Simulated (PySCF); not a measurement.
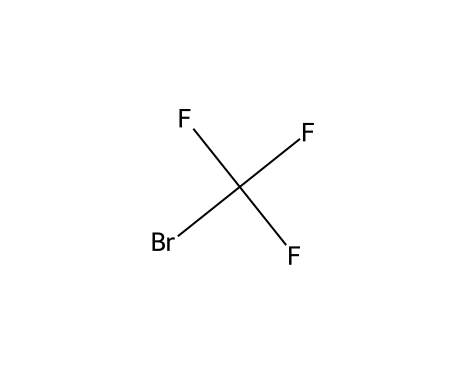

Computed geometry: PBE0-D3(BJ)/def2-SVP optimisation. No frequency run is at hand to confirm it as a minimum. Program: PySCF 2.14.0.

Tabulate polarisability (bohr³) at these levels: PBE0/6-31G*; PBE0/aug-cc-pVDZ; PBE0/aug-cc-pVTZ; PBE0/def2-SVP; PBE0/def2-TZVP; PBE0/def2-TZVPD.

| level | polarisability (bohr³) |
| --- | --- |
| PBE0/6-31G* | 27.3 |
| PBE0/aug-cc-pVDZ | 37.2 |
| PBE0/aug-cc-pVTZ | 38.4 |
| PBE0/def2-SVP | 26.2 |
| PBE0/def2-TZVP | 33.5 |
| PBE0/def2-TZVPD | 38.5 |

Run times: 6 timed runs behind this (inputs of 5 atoms) needed 6.2 to 29 s of wall time each (median 14 s), on one thread (processor not recorded).
